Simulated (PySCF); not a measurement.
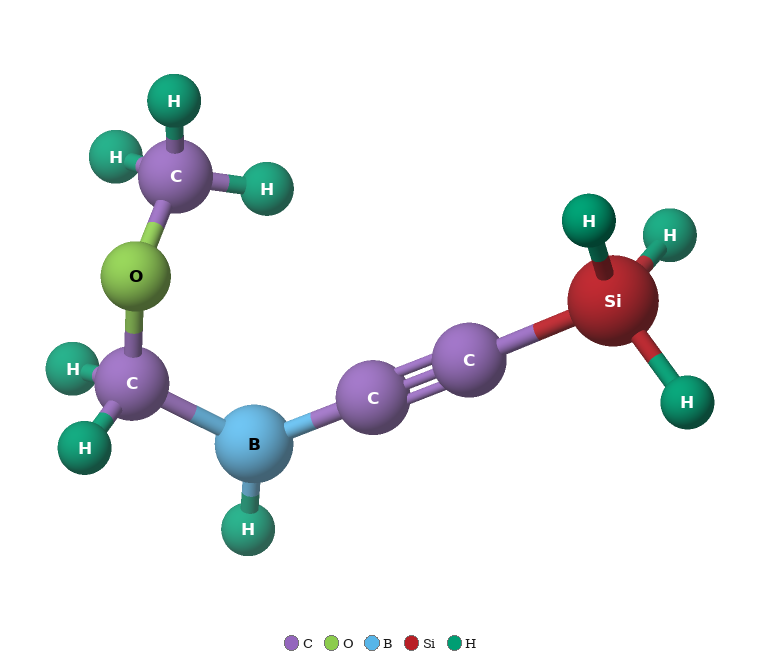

The geometry was computed by an optimisation with GFN2-xTB. No frequency run is at hand to confirm it as a minimum. Level of theory: CAM-B3LYP/def2-SVPD, gas phase (PySCF 2.14.0). Excitations: vertical, linear response.

Computed properties:

The species is C₄H₉BOSi (`COCBC#C[SiH3]`).
- dipole moment: 1.21 D
- HOMO energy (Kohn–Sham orbital): −8.50 eV
- LUMO energy (Kohn–Sham orbital): −1.18 eV
- HOMO–LUMO gap: 7.31 eV
- mean static polarisability: 95.6 bohr³
- lowest vertical singlet excitation: 3.74 eV
- its oscillator strength: 0.000
- brightest of the 8 lowest singlets: 7.04 eV
- its oscillator strength: 0.12

The geometry is semi-empirical. Around B, Si such bond lengths and angles can be off by a tenth of an ångström or more and by several degrees, and values that hang on the shape move with them.

Time and hardware: the TDDFT CAM-B3LYP/def2-SVPD run behind this (16 atoms in its input) needed 86 s of wall time on one thread of Arm Neoverse N1, with a peak memory of 0.99 GiB. The host was shared with other jobs, which can slow a run.
